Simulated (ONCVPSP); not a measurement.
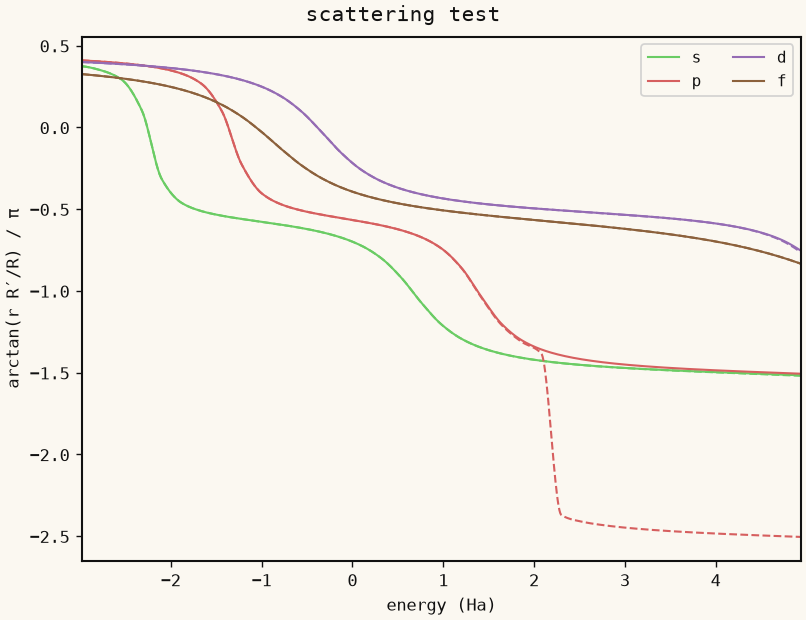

Figure 1. Unwrapped phase arctan(r R′/R) in units of π against energy, all-electron (solid) and pseudo (dashed); the pseudo phase is matched to the all-electron one at the reference energy. Here R(r) is the radial function. A near-vertical step is a level narrower than the spacing of the points behind the curves.

- Range over which the phases agree within 0.05 rad: s: over the whole range drawn; p: up to about 2.0 Ha; d: over the whole range drawn; f: over the whole range drawn.
- Ghost states: Going away from the reference energies, the phases part by more than π/2 in: p at about 2.2 Ha (above its reference energy, pseudo phase lower, at the flagged ghost). Such a step is either a state that only one of the two atoms has or an ordinary level shifted in energy. The separate test gives: GHOST(-) flagged for s at -221.0 eV; GHOST(+) flagged for p at 59.2 eV. The bound ghosts lie below the range of the plot.
- First channel to depart above its reference energy: the p channel: its phase error passes 0.05 rad 3.0 Ha above its reference energy, while s stays within 0.05 rad to the top of the range.

# Run report: Tm, pseudopotential generation

- system: thulium (Tm, Z = 69), core [Kr] 4d10, reference valence 4f13 5s2 5p6 6s2, valence charge 23.
- method: ONCV potential, PBE, scalar-relativistic, made with ONCVPSP 4.0.1

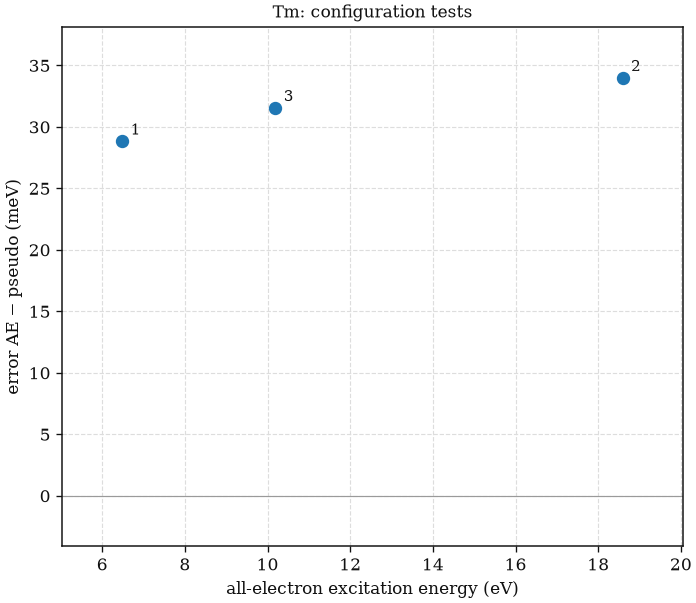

Figure 2. Errors, all-electron minus pseudo, of the energies of valence configurations relative to the unpolarised reference 4f13 5s2 5p6 6s2. Points: 1 = 4f13 5s2 5p6 6s1; 2 = 4f13 5s2 5p6 6s0; 3 = 4f13 5s2 5p6 6s0 6p1. Not all tests gave a result: 1 of 4 tests not solved.

- Worst configuration: 4f13 5s2 5p6 6s0 (charge +2): the error is +34 meV on an all-electron energy of +18.59 eV relative to the reference, or 0.18 %.
- Errors in meV: 4f13 5s2 5p6 6s1: +29; 4f13 5s2 5p6 6s0: +34; 4f13 5s2 5p6 6s0 6p1: +32. The potential isn't sound: its ghost test gives GHOST(-) flagged for s at -221.0 eV; GHOST(+) flagged for p at 59.2 eV.

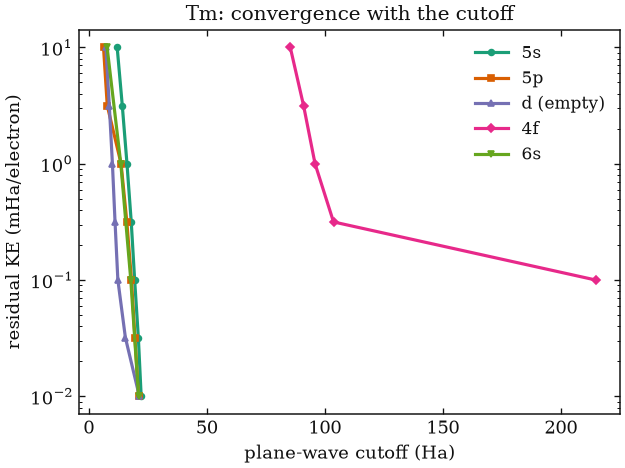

Figure 3. Residual kinetic energy of the pseudo-waves (the first of each channel, and further valence shells) beyond the plane-wave cutoff, as the generator prints it.

- Hardest wave at 1 mHa per electron: 4f, with rc = 1.10 bohr and qcut = 14.3 1/bohr. The optimisation minimises, but can't always remove, the kinetic energy above qcut²/2 = 102.2 Ha, and a larger rc would as a rule soften the wave at some cost in transferability.
- Cutoffs for 1 mHa per electron: 4f: 96 Ha; 5s: 16 Ha; 5p: 14 Ha; 6s: 14 Ha; d (empty): 10 Ha.
- Cutoffs for the occupied states: 96 Ha for 1 mHa and 215 Ha for 0.1 mHa per electron. The first is set by 4f.

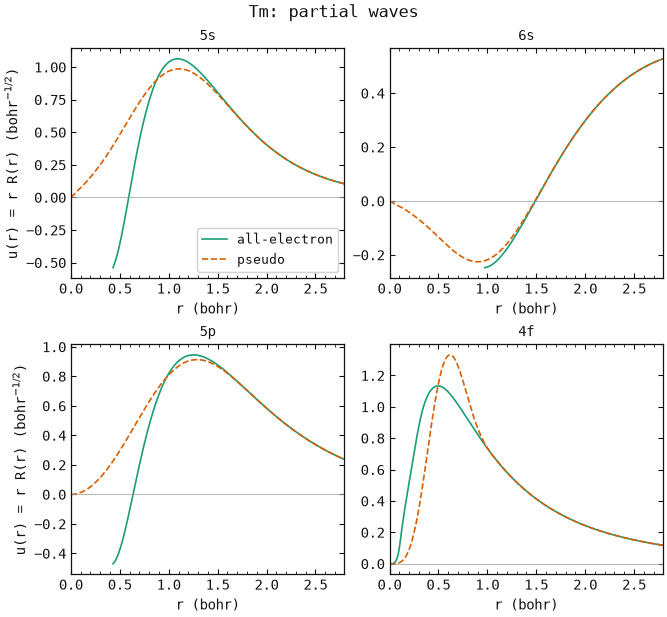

Figure 4. Pseudo-waves (dashed) against the all-electron radial functions (solid). The innermost oscillations of some all-electron curves aren't drawn. Reference configuration 4f13 5s2 5p6 6s2.

- Matching radii: 5s at 2.05 bohr; 6s at 2.05 bohr; 5p at 2.15 bohr; 4f at 1.10 bohr. The curves merge smoothly, so the plot gives these only roughly.
- Nodes of the pseudo-waves: 5s has no node; 6s has a node at about 1.5 bohr; 5p has no node; 4f has no node. A node in 6s is expected, since a lower shell of the same l is also in the valence and the two must stay orthogonal.

These pictures come from the run below.

**The input**
```
# ATOM AND REFERENCE CONFIGURATION
# atsym  z   nc   nv     iexc    psfile
  Tm 69.00    9    4        4      upf
#
#   n    l    f
    1    0    2.00
    2    0    2.00
    2    1    6.00
    3    0    2.00
    3    1    6.00
    3    2   10.00
    4    0    2.00
    4    1    6.00
    4    2   10.00
    4    3   13.00
    5    0    2.00
    5    1    6.00
    6    0    2.00
#
# PSEUDOPOTENTIAL AND OPTIMIZATION
# lmax
    3
#
#   l,   rc,      ep,       ncon, nbas, qcut
    0    2.05    0.00    3    8    7.50
    1    2.15    0.00    5    8    6.60
    2    1.80    0.44    4    8    4.90
    3    1.10    0.00    4    8   14.30
#
# LOCAL POTENTIAL
# lloc, lpopt,  rc(5),   dvloc0
    4    5    0.90   -1.00
#
# VANDERBILT-KLEINMAN-BYLANDER PROJECTORs
# l, nproj, debl
    0    2    3.00
    1    2    1.20
    2    2    3.20
    3    3    2.70
#
# MODEL CORE CHARGE
# icmod, fcfact, rcfact
    3    4.25    1.45
#
# LOG DERIVATIVE ANALYSIS
# epsh1, epsh2, depsh
   -3.00    5.00    0.02
#
# OUTPUT GRID
# rlmax, drl
    6.00    0.01
#
# TEST CONFIGURATIONS
# ncnf
    4
# nvcnf
#   n    l    f
    4
    4    3   13.00
    5    0    2.00
    5    1    6.00
    6    0    1.00
#
    4
    4    3   13.00
    5    0    2.00
    5    1    6.00
    6    0    0.00
#
    4
    4    3   12.00
    5    0    2.00
    5    1    6.00
    6    0    0.00
#
    5
    4    3   13.00
    5    0    2.00
    5    1    6.00
    6    0    0.00
    6    1    1.00
#
```

Launched with:
```bash
oncvpsp.x < Tm.dat > Tm.out
```

**Log (extracts)**
```
ONCVPSP  (Optimized Norm-Conservinng Vanderbilt PSeudopotential)
scalar-relativistic version 4.0.1

#   n    l    f        energy (Ha)
    1    0    2.00    -2.1789361E+03
    2    0    2.00    -3.6761629E+02
    2    1    6.00    -3.2454971E+02
    3    0    2.00    -8.2619783E+01
    3    1    6.00    -6.9581215E+01
    3    2   10.00    -5.3496405E+01
    4    0    2.00    -1.6274944E+01
    4    1    6.00    -1.1991599E+01
    4    2   10.00    -6.3064426E+00
    4    3   13.00    -1.1362534E-01
    5    0    2.00    -1.9615323E+00
    5    1    6.00    -9.8861819E-01
    6    0    2.00    -1.4239114E-01

Reference configufation results
  iterations    39
  all-electron total energy (Ha)   -1.35674707D+04

Begin loop to  construct optimized pseudo wave functions
and semi-local pseudopoentials for all angular momenta

Calculating optimized projector #   1

 for l=   0

    Fraction of norm inside rc  0.959348
    Optimizing pswf for qcut=   7.49 a_B^-1,  ecut=  28.07 Ha
    Residual kinetic energy error=  1.62D-08 Ha

    Energy error per electron        Cutoff
         Ha          eV             Ha
         0.01000     0.27211       12.03
         0.00100     0.02721       16.18
         0.00010     0.00272       19.43
         0.00001     0.00027       22.20

Calculating optimized projector #   2

 for l=   0

    Fraction of norm inside rc  0.054514
    Optimizing pswf for qcut=   7.49 a_B^-1,  ecut=  28.07 Ha
    Residual kinetic energy error=  3.57D-09 Ha

    Energy error per electron        Cutoff
         Ha          eV             Ha
         0.01000     0.27211        7.77
         0.00100     0.02721       13.57
         0.00010     0.00272       17.80
         0.00001     0.00027       21.09

   Wellstate for l =  1  n =  6
     eigenvalue =   0.2114
     asymptotic potential =   0.7114
     half-point radius =  4.4136

Calculating optimized projector #   1

 for l=   1

    Fraction of norm inside rc  0.894218
    Optimizing pswf for qcut=   6.60 a_B^-1,  ecut=  21.78 Ha
    Residual kinetic energy error=  6.73D-06 Ha

    Energy error per electron        Cutoff
         Ha          eV             Ha
         0.01000     0.27211        6.25
         0.00100     0.02721       13.69
         0.00010     0.00272       18.09
         0.00001     0.00027       21.07

Calculating optimized projector #   2

 for l=   1

    Fraction of norm inside rc  0.096832
    Optimizing pswf for qcut=   6.60 a_B^-1,  ecut=  21.78 Ha
    Residual kinetic energy error=  5.57D-06 Ha

    Energy error per electron        Cutoff
         Ha          eV             Ha
         0.01000     0.27211        5.37
         0.00100     0.02721       11.29
         0.00010     0.00272       17.44
         0.00001     0.00027       20.90

WARNING wellstate: moderately localized bound state found for n= 5 l=  2
WARNING scattering state with energy  0.05000000
WARNING will be used for the first projector

   Wellstate for l =  2  n =  5
     eigenvalue =   0.0500
     asymptotic potential =   0.5500
     half-point radius =  4.0777

   Wellstate for l =  2  n =  7
     eigenvalue =   3.2500
     asymptotic potential =   3.7500
     half-point radius =  3.3238

Calculating optimized projector #   1

 for l=   2

    Fraction of norm inside rc  0.318414
    Optimizing pswf for qcut=   4.90 a_B^-1,  ecut=  12.01 Ha
    Residual kinetic energy error=  1.38D-04 Ha

    Energy error per electron        Cutoff
         Ha          eV             Ha
         0.01000     0.27211        7.24
         0.00100     0.02721       10.02
         0.00010     0.00272       12.33
         0.00001     0.00027       21.43

Calculating optimized projector #   2

 for l=   2

    Fraction of norm inside rc  0.117855
    Optimizing pswf for qcut=   4.90 a_B^-1,  ecut=  12.01 Ha
    Residual kinetic energy error=  1.18D-03 Ha

    Energy error per electron        Cutoff
         Ha          eV             Ha
         0.01000     0.27211        9.63
         0.00100     0.02721       12.23
         0.00010     0.00272       19.42
         0.00001     0.00027       32.01

   Wellstate for l =  3  n =  6
     eigenvalue =   2.5864
     asymptotic potential =   3.0864
     half-point radius =  3.2955

   Wellstate for l =  3  n =  7
     eigenvalue =   5.2864
     asymptotic potential =   5.7864
     half-point radius =  2.9695

Calculating optimized projector #   1

 for l=   3

    Fraction of norm inside rc  0.804046
    Optimizing pswf for qcut=  14.30 a_B^-1,  ecut= 102.25 Ha
    Residual kinetic energy error=  3.35D-04 Ha

    Energy error per electron        Cutoff
         Ha          eV             Ha
         0.01000     0.27211       85.36
         0.00100     0.02721       95.85
         0.00010     0.00272      214.80

Calculating optimized projector #   2

 for l=   3

    Fraction of norm inside rc  0.046334
    Optimizing pswf for qcut=  14.30 a_B^-1,  ecut= 102.25 Ha
    Residual kinetic energy error=  1.97D-04 Ha

    Energy error per electron        Cutoff
         Ha          eV             Ha
         0.01000     0.27211       80.03
         0.00100     0.02721       93.71
         0.00010     0.00272      112.01
         0.00001     0.00027      252.70

Calculating optimized projector #   3

 for l=   3

    Fraction of norm inside rc  0.055968
    Optimizing pswf for qcut=  14.30 a_B^-1,  ecut= 102.25 Ha
    Residual kinetic energy error=  7.78D-04 Ha

    Energy error per electron        Cutoff
         Ha          eV             Ha
         0.01000     0.27211       86.92
         0.00100     0.02721      100.84
         0.00010     0.00272      139.39
         0.00001     0.00027      249.05

Construct Vanderbilt / Kleinmman-Bylander projectors

B matrix Hermiticity error, ll=   0
   1   2    1.5678E-04

  Orthonormal projector coefficients  1.8322E+01  1.2593E+00

B matrix Hermiticity error, ll=   1
   1   2    1.1981E-04

  Orthonormal projector coefficients  1.3457E+01  9.7367E-01

B matrix Hermiticity error, ll=   2
   1   2   -2.5480E-04

  Orthonormal projector coefficients  9.3241E+00  7.1888E-01

B matrix Hermiticity error, ll=   3
   1   2   -5.6330E-04
   1   3    9.5602E-04
   2   3    1.8280E-04

  Orthonormal projector coefficients -4.2016E+01 -1.7536E+01 -6.2217E+00

Model core correction analysis
  based on d2Exc/dn_idn_j

d2excae - all-electron derivatives

   -1.959653D-02   -1.196146D-02   -8.914784D-03   -1.183171D-03
   -1.196127D-02   -2.614099D-02   -2.264826D-02   -1.373691D-03
   -8.914613D-03   -2.264820D-02   -2.335342D-02   -2.697725D-03
   -1.182917D-03   -1.373294D-03   -2.696728D-03   -2.762024D-02

d2excps - pseudofunction derivatives with no core correction

   -3.669772D-02   -1.778156D-02   -1.171654D-02   -1.589958D-03
   -1.778150D-02   -2.521040D-02   -2.237825D-02   -1.352530D-03
   -1.171642D-02   -2.237818D-02   -2.329304D-02   -2.714216D-03
   -1.589749D-03   -1.352140D-03   -2.713218D-03   -2.762089D-02

rms 2nd derivative error    4.855712E-03

rmatch, rhocmatch    0.6802   52.6874

Teter function model core charge with specified parameters

d2excps - pseudofunction derivatives with core correction

   -2.321823D-02   -1.346435D-02   -9.753364D-03   -1.269172D-03
   -1.346423D-02   -2.245003D-02   -2.078857D-02   -1.165810D-03
   -9.753215D-03   -2.078846D-02   -2.239468D-02   -2.606821D-03
   -1.268951D-03   -1.165404D-03   -2.605822D-03   -2.760736D-02

rms 2nd derivative error    1.593309E-03

Pseudoatom total energy -212.730262

Diagnostic tests using Vanderbilt-Kleinman-Bylander pseudopotentials
  1 or more projectors used as specified by nproj input data

   l    rcore       rmatch      e in        delta e   norm test  slope test

   0   2.0572281   2.1196900  -1.9615323   0.0000017   1.0001663   1.0001574
   0   2.0572281   2.1196900  -0.1423911   0.0000017   1.0000272   1.0000181

   1   2.1580738   2.2235976  -0.9886182  -0.0000012   1.0000979   1.0001010
   1   2.1580738   2.2235976   0.2113818   0.0000044   1.0002448   1.0002448

   2   1.8035445   1.8583040   0.0500000   0.0000057   1.0000960   1.0000960
   2   1.8035445   1.8583040   3.2500000   0.0000323   1.0003829   1.0003829

   3   1.1043137   1.1378430  -0.1136253  -0.0000020   1.0003926   1.0003570
   3   1.1043137   1.1378430   2.5863747   0.0000967   1.0006550   1.0006550
   3   1.1043137   1.1378430   5.2863747   0.0003396   1.0006423   1.0006423

 Testing for bound ghosts
   n   l    E NL Schr. Eq   E Basis Diag.   E Cutoff

       0                       -8.122054     62.53  WARNING - GHOST(-)
   1   0       -1.961531       -1.961514     62.53
   2   0       -0.142389       -0.103248     62.53

   2   1       -0.988619       -0.988607     65.25

   3   2       -0.028991        0.015650    105.48

   4   3       -0.113627       -0.108180    404.87

 Testing for highly-localized positive-energy ghosts
       l    <radius>/rc     E Basis Diag.   E Cutoff

       1        0.229926        2.174695     65.25  WARNING - GHOST(+)

Test configuration 0

   n   l     f        eae           eps        diff
   1   0  2.0000-2178.93609947
   2   0  2.0000 -367.61628985
   2   1  6.0000 -324.54971349
   3   0  2.0000  -82.61978265
   3   1  6.0000  -69.58121505
   3   2 10.0000  -53.49640534
   4   0  2.0000  -16.27494387
   4   1  6.0000  -11.99159863
   4   2 10.0000   -6.30644257
   4   3 13.0000   -0.11362534   -0.11362737   -2.03D-06
   5   0  2.0000   -1.96153229   -1.96153060    1.69D-06
   5   1  6.0000   -0.98861819   -0.98861938   -1.19D-06
   6   0  2.0000   -0.14239114   -0.14238942    1.72D-06

    Total energies and differences
      AE_ref= -1.35674707D+04  AE_tst= -1.35674707D+04  dif=  0.00D+00
      PS_ref= -2.12730262D+02  PS_tst= -2.12730262D+02  dif= -1.20D-11
      PSP excitation error=  1.20D-11

Test configuration 1

   n   l     f        eae           eps        diff
   1   0  2.0000-2179.18145025
   2   0  2.0000 -367.86067234
   2   1  6.0000 -324.79423569
   3   0  2.0000  -82.86282491
   3   1  6.0000  -69.82428369
   3   2 10.0000  -53.73959894
   4   0  2.0000  -16.51851293
   4   1  6.0000  -12.23538089
   4   2 10.0000   -6.55051365
   4   3 13.0000   -0.35825179   -0.35840039   -1.49D-04
   5   0  2.0000   -2.20891240   -2.20851487    3.98D-04
   5   1  6.0000   -1.23549232   -1.23525467    2.38D-04
   6   0  1.0000   -0.33684283   -0.33677412    6.87D-05

    Total energies and differences
      AE_ref= -1.35674707D+04  AE_tst= -1.35672322D+04  dif=  2.38D-01
      PS_ref= -2.12730262D+02  PS_tst= -2.12492908D+02  dif=  2.37D-01
      PSP excitation error=  1.06D-03

Test configuration 2

   n   l     f        eae           eps        diff
   1   0  2.0000-2179.47041479
   2   0  2.0000 -368.14770883
   2   1  6.0000 -325.08147354
   3   0  2.0000  -83.14768073
   3   1  6.0000  -70.10917674
   3   2 10.0000  -54.02468626
   4   0  2.0000  -16.80419009
   4   1  6.0000  -12.52137679
   4   2 10.0000   -6.83692581
   4   3 13.0000   -0.64510349   -0.64569865   -5.95D-04
   5   0  2.0000   -2.49923713   -2.49837724    8.60D-04
   5   1  6.0000   -1.52370586   -1.52319462    5.11D-04

    Total energies and differences
      AE_ref= -1.35674707D+04  AE_tst= -1.35667874D+04  dif=  6.83D-01
      PS_ref= -2.12730262D+02  PS_tst= -2.12048203D+02  dif=  6.82D-01
      PSP excitation error=  1.25D-03

Test configuration 3

psatom: WARNING lschvkbb convergence error n,l,iter=   4   3   3
ea(ii),et,emin,emax -1.136274E-01 -1.249901E-01 -1.249901E-01 -1.249901E-01
run_config: WARNING for fully non-local PS atom, stg. 1
 WARNING no output for configuration 4

Test configuration 4

   n   l     f        eae           eps        diff
   1   0  2.0000-2179.23519240
   2   0  2.0000 -367.91379589
   2   1  6.0000 -324.84739002
   3   0  2.0000  -82.91522127
   3   1  6.0000  -69.87668854
   3   2 10.0000  -53.79208395
   4   0  2.0000  -16.57135806
   4   1  6.0000  -12.28835758
   4   2 10.0000   -6.60366647
   4   3 13.0000   -0.41168401   -0.41213382   -4.50D-04
   5   0  2.0000   -2.26429788   -2.26361022    6.88D-04
   5   1  6.0000   -1.28984284   -1.28938257    4.60D-04
   6   1  1.0000   -0.23043449   -0.23038207    5.24D-05

    Total energies and differences
      AE_ref= -1.35674707D+04  AE_tst= -1.35670961D+04  dif=  3.75D-01
      PS_ref= -2.12730262D+02  PS_tst= -2.12356885D+02  dif=  3.73D-01
      PSP excitation error=  1.16D-03
```

**Results in brief**

- outcome: generated, with a ghost state
- cutoffs needed: 96 Ha and 215 Ha (the cutoffs at which the residual kinetic energy of the hardest occupied pseudo-wave falls to 1 and 0.1 mHa per electron)
- ghost test: GHOST(-) flagged for s at -221.0 eV; GHOST(+) flagged for p at 59.2 eV
- configuration tests: 1 of 4 tests not solved
- rms error of d²Exc/dni dnj: 4.86 mHa without and 1.59 mHa with the model core
- largest excitation error among the tests solved: +34 meV (all-electron minus pseudo) for 4f13 5s2 5p6 6s0
- clearest signs, in the scattering phases, of states that the all-electron atom lacks: p near 2.2 Ha
- range over which the phases arctan(r R′/R) at the test radius agree within 0.05 rad (a looser test near the poles than one of phase shifts): s: over the whole range computed; p: up to about 2.0 Ha; d: over the whole range computed; f: over the whole range computed
- hardware: 1 CPU thread, shared host
- wall time: 5.1 s

**Notes**

The potential has a bound ghost state, so it can't be used as it stands. Warnings of the program, in the generation or the tests: wellstate: moderately localized bound state found for n= 5 l= 2; psatom: WARNING lschvkbb convergence error n,l,iter= 4 3 3.
